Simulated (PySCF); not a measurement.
```xyz
5
charge 0, multiplicity 1
C    -0.6444   -0.0635    0.2355
C     0.5996   -0.0760   -0.1897
O     1.6970   -0.0862   -0.5671
H    -1.2415   -0.9735    0.1804
H    -1.0622    0.8579    0.6418
```

What structure does this define?

It has 5 atoms: 2 carbon, 2 hydrogen and 1 oxygen (C₂H₂O). Its SMILES string is `C=C=O`. This geometry has C2v symmetry. All atoms lie on one plane. Coordination: 1 C trigonal planar; 1 C linear.

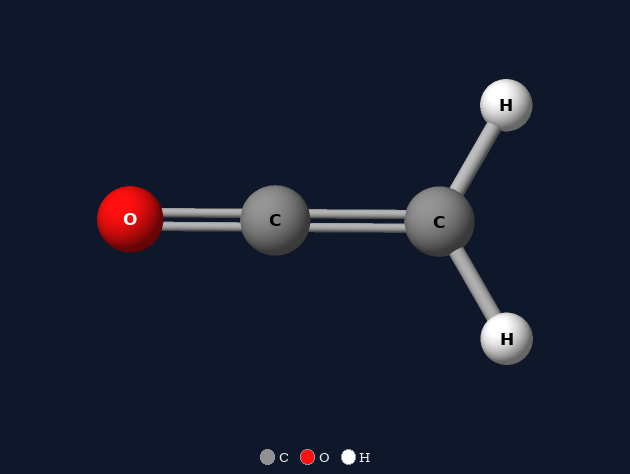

(Drawn from a calculation with PySCF.)

The PySCF run behind this (5 atoms in its input) needed 54 s of wall time on one thread of Intel Xeon at 2.6 GHz, with a peak memory of 0.68 GiB. The host was shared with other jobs, which can slow a run.
